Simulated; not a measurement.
# Loss of CH4: C3H7AlF2 → C2H3AlF2 + CH4

Gas-phase species: C3H7AlF2 `C[CH](C)[Al]([F])[F]`, singlet; C2H3AlF2 `C=[CH][Al]([F])[F]`, singlet; CH4 `C`, singlet. This is a balance of energies; it says nothing on the path, which may need atoms to shift.

Shapes, held fixed at every level: PBE0-D4/def2-TZVP. Programs: an electronic-structure code. Electronic energies: no zero-point or thermal term.

```json
{"level": "HF/def2-TZVPP", "kind": "Hartree–Fock", "ΔE (kJ/mol)": "+37.5", "less CCSD(T)/CBS estimate": "-32.0"}
{"level": "B3LYP-D4/def2-TZVPP", "kind": "global hybrid", "ΔE (kJ/mol)": "+62.1", "less CCSD(T)/CBS estimate": "-7.4"}
{"level": "PBE0-D4/def2-TZVPP", "kind": "global hybrid", "ΔE (kJ/mol)": "+87.9", "less CCSD(T)/CBS estimate": "+18.4"}
{"level": "r2SCAN0-D4/def2-TZVPP", "kind": "global hybrid", "ΔE (kJ/mol)": "+83.4", "less CCSD(T)/CBS estimate": "+13.9"}
{"level": "wB97X-V/def2-TZVPP", "kind": "range-separated hybrid", "ΔE (kJ/mol)": "+82.0", "less CCSD(T)/CBS estimate": "+12.5"}
{"level": "B2PLYP/def2-TZVPP", "kind": "double hybrid", "ΔE (kJ/mol)": "+58.3", "less CCSD(T)/CBS estimate": "-11.2"}
{"level": "CCSD/def2-TZVPP", "kind": "coupled cluster or CI", "ΔE (kJ/mol)": "+66.9", "less CCSD(T)/CBS estimate": "-2.6"}
{"level": "CCSD(T)/CBS estimate", "kind": "coupled cluster or CI", "ΔE (kJ/mol)": "+69.5", "less CCSD(T)/CBS estimate": "0.0"}
```

The highest level, CCSD(T)/CBS estimate, gives ΔE = +69.5 kJ/mol; the levels span +37.5 to +87.9. The column of differences is taken from that level and isn't an error. No measured value is set beside it here. The CBS estimate extrapolates MP2 from def2-TZVPP and def2-QZVPP and adds CCSD(T) − MP2 in the triple-zeta set, cores frozen.

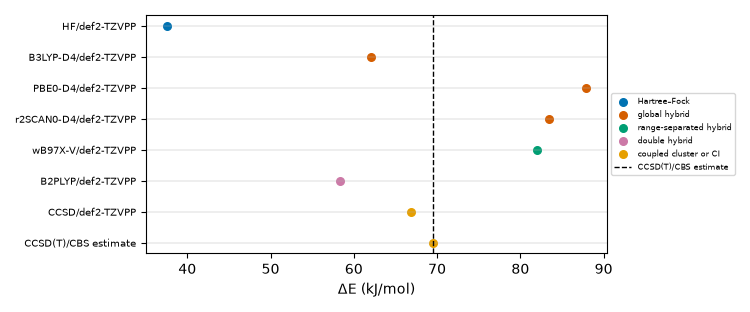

The values of the table, level by level.

Time and hardware: 23 timed runs behind this (inputs of 5 to 13 atoms) took 0.25 s to 7.6 min of wall time each (median 4.9 s), on 2 to 4 threads of Arm Neoverse V2 (where recorded). Of these: PBE0-D4/def2-TZVPP single point (3 runs), 0.25 to 4.3 s each; CCSD(T)/def2-TZVPP single point (3 runs), 0.55 s to 7.6 min each. Launch command of the longest: `dft run in.yaml --threads 4 --pin off --events-out ev --progress --plain --max-ram 11315MiB`. Each time covers all that its run computed. Some hosts were shared with other jobs. The program was a development build.
